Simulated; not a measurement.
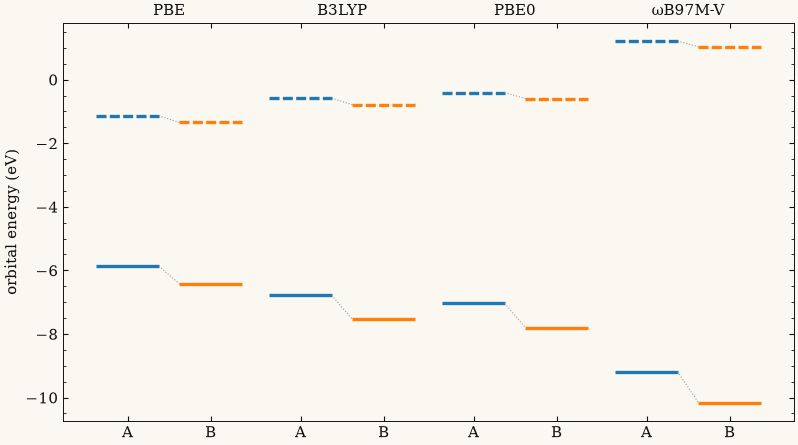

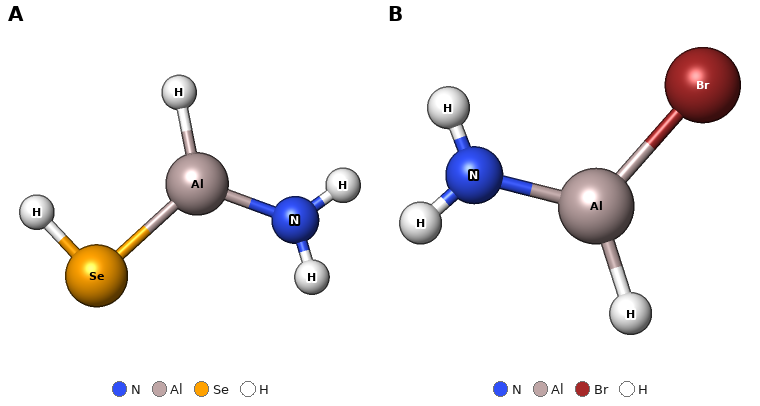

One change: A, AlNH₄Se (SMILES [NH2][AlH][SeH]), becomes B, AlNH₃Br (SMILES [NH2][AlH][Br]). SeH on Al is replaced by Br. HOMO (solid) and LUMO (dashed) computed in def2-TZVPP at PBE0-D4/def2-TZVP geometries, both minima by their frequencies, gas phase. Empty levels above zero depend strongly on the basis.

What does the change do to HOMO and LUMO?

Answer. PBE: the HOMO falls by 0.56 eV, the LUMO falls by 0.21 eV, and the separation goes from 4.73 to 5.08 eV. B3LYP: the HOMO falls by 0.76 eV, the LUMO falls by 0.21 eV, and the separation goes from 6.20 to 6.75 eV. PBE0: the HOMO falls by 0.76 eV, the LUMO falls by 0.19 eV, and the separation goes from 6.63 to 7.20 eV. ωB97M-V: the HOMO falls by 0.97 eV, the LUMO falls by 0.18 eV, and the separation goes from 10.40 to 11.19 eV.

Do the functionals agree on the effect?

Answer. They agree on the direction for both levels; the HOMO shift lies between −0.97 and −0.56 eV and the LUMO shift between −0.21 and −0.18 eV, while the separations themselves differ by up to 6.1 eV between functionals.
